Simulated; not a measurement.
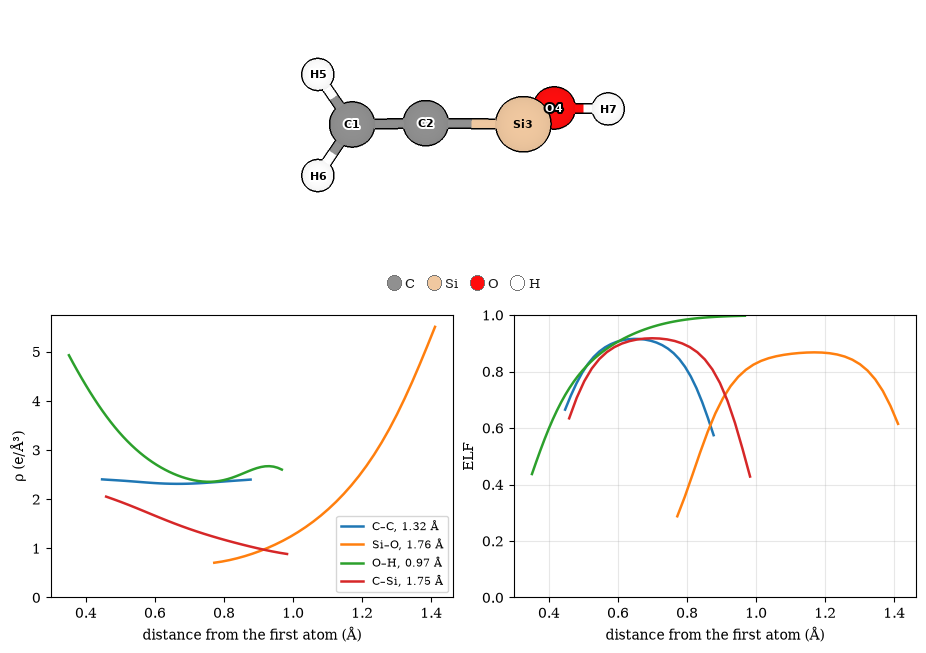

Figure. C₂H₃OSi (SMILES [CH2-]C#[Si]O) (charge −1). Total electron density and ELF along straight lines between neighbouring atoms. The curves leave out the atomic cores. The structure is drawn too.

The highest occupied orbital lies above zero, a sign that basis and functional describe the outermost electron poorly.

Computed with an electronic-structure code, RKS B3LYP/6-31G*.

```xyz
7

C    -0.7691    1.2739   -0.2610
C    -0.0325    0.3314    0.3052
Si    0.9696   -0.7297    1.2642
O     1.1191   -2.1978    0.2984
H    -0.3642    2.0500   -0.9338
H    -1.8607    1.3666   -0.1244
H     1.6717   -2.7758    0.8426
```

**What can be read from the curves?**

C–C (1.32 Å): the density is about 2.3 e/Å³ at the midpoint; the ELF peaks at about 0.90 between the atoms (a multiple bond).
Si–O (1.76 Å): ρ is about 0.89 e/Å³ halfway; the ELF peaks at about 0.85 between the atoms: a polar covalent bond.
O–H (0.97 Å): the density is about 3.5 e/Å³ at the midpoint; the ELF climbs to about 1 towards the hydrogen, as it does in any bond to H: a covalent bond by its length.
C–Si (1.75 Å): ρ is about 1 e/Å³ halfway; the ELF peaks at about 0.90 between the atoms (a covalent bond).

Timing: the B3LYP/6-31G* relaxation behind this (7 atoms in its input) took 20 s of wall time on one thread of Intel Xeon 6975P-C (Granite Rapids). Launch command: `dft run input.yaml --threads 1 --pin off --max-ram 2048MiB --backend cpu --events-out ev --progress --plain --runs-dir out`. The host was shared, so the time is rough. The program was a development build.
